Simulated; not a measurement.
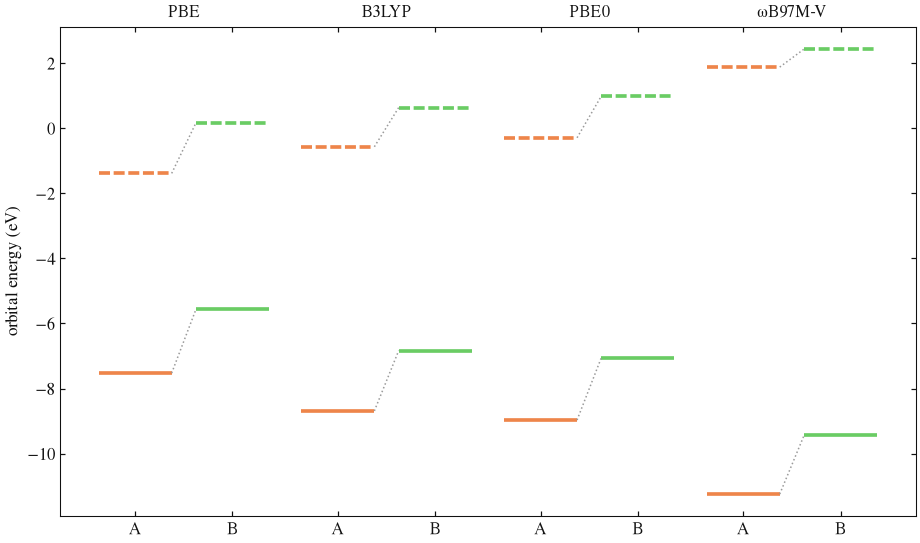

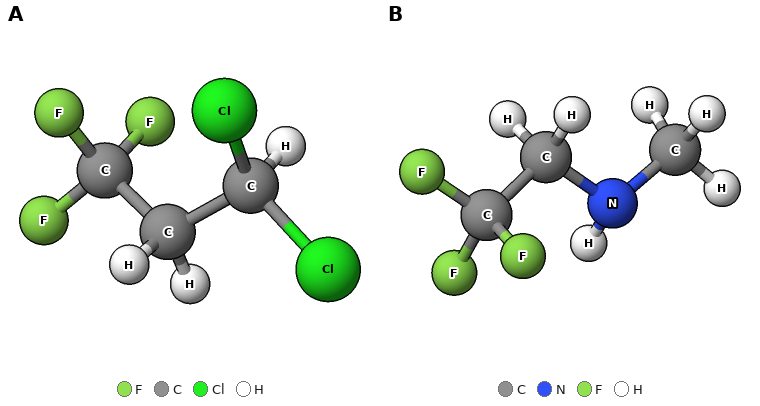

One change: A, C₃H₃Cl₂F₃ (SMILES FC(F)(F)CC(Cl)Cl), becomes B, C₃H₆F₃N (SMILES CNCC(F)(F)F). CHCl₂ (bound through C) on C is replaced by CH₄N (bound through N). HOMO (solid) and LUMO (dashed) computed in def2-TZVPP at PBE0-D4/def2-TZVP geometries, both minima by their frequencies, gas phase. Empty levels above zero depend strongly on the basis.

Question: What does the change do to HOMO and LUMO?

Answer: PBE: the HOMO rises by 1.96 eV, the LUMO rises by 1.56 eV, and the separation goes from 6.14 to 5.73 eV. B3LYP: the HOMO rises by 1.85 eV, the LUMO rises by 1.21 eV, and the separation goes from 8.12 to 7.47 eV. PBE0: the HOMO rises by 1.92 eV, the LUMO rises by 1.28 eV, and the separation goes from 8.68 to 8.04 eV. ωB97M-V: the HOMO rises by 1.80 eV, the LUMO rises by 0.55 eV, and the separation goes from 13.13 to 11.88 eV.

Question: Do the functionals agree on the effect?

Answer: They agree on the direction for both levels; the HOMO shift lies between 1.80 and 1.96 eV and the LUMO shift between 0.55 and 1.56 eV, while the separations themselves differ by up to 7.0 eV between functionals.

Known limits of this run: one conformer of each flexible molecule.
